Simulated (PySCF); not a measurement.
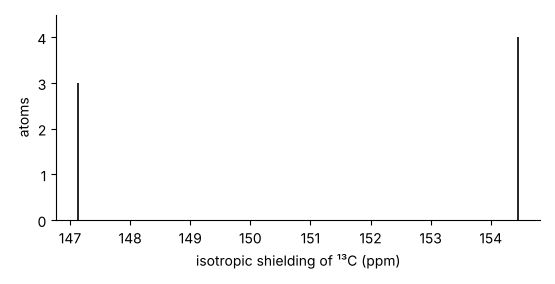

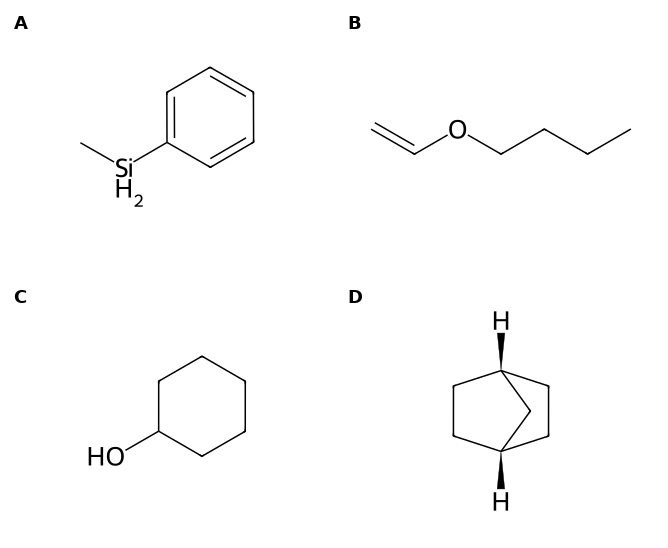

The sticks are computed shieldings of one of the molecules, for one fixed geometry (GFN2-xTB) with near-equal lines merged to their mean. Low shielding means a high chemical shift. Method: GIAO PBE0/pcSseg-1 NMR shielding, non-relativistic, gas phase (PySCF 2.14.0).

Match the spectrum to a structure.

D, `C1C[C@H]2CC[C@@H]1C2`. Its 7 C atoms give lines at 147.1 (3 atoms), 154.5 (4 atoms) ppm.

Run times: 3 timed runs behind this (PBE0/pcSseg-1 NMR shielding; inputs of 18 to 19 atoms) needed 18 to 21 s of wall time each, on one thread (processor not recorded).
